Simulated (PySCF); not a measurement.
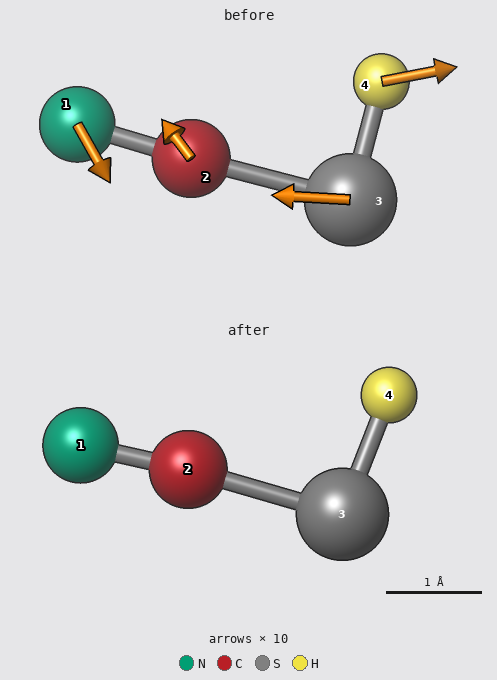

The structure of CHNS before (top) and after (bottom) a relaxation, at one scale. The orange arrows give the displacements, 10 times their true length.

The picture is a ball-and-stick view, seen face on.

The start comes from MMFF94s. Its atoms were then displaced at random by about 0.03 Å.

All numbers below come from PySCF 2.14.0, density-fitted response routines, PBE0-D3(BJ)/def2-SVP geometry optimisation, gas phase. 

Describe what moved and what it gained.

After 6 geometry steps the energy has fallen by 52.3 kJ/mol. The atom that moves furthest after the best rigid fit is S3 (0.085 Å). Largest moves by element: S 0.085 Å, H 0.082 Å, N 0.073 Å, C 0.055 Å. Among the contacts that change: N1–C2 1.254 → 1.161 Å, S3–H4 1.292 → 1.353 Å, C2–S3 1.733 → 1.692 Å. Among the angles between lasting bonds that change: C2–S3–H4 90.0° → 94.9°.

The PBE0-D3(BJ)/def2-SVP geometry optimisation behind this (4 atoms in its input) took 4.5 s on one thread of Arm Neoverse V1, with a peak memory of 0.25 GiB. The host was shared, so the time is rough.
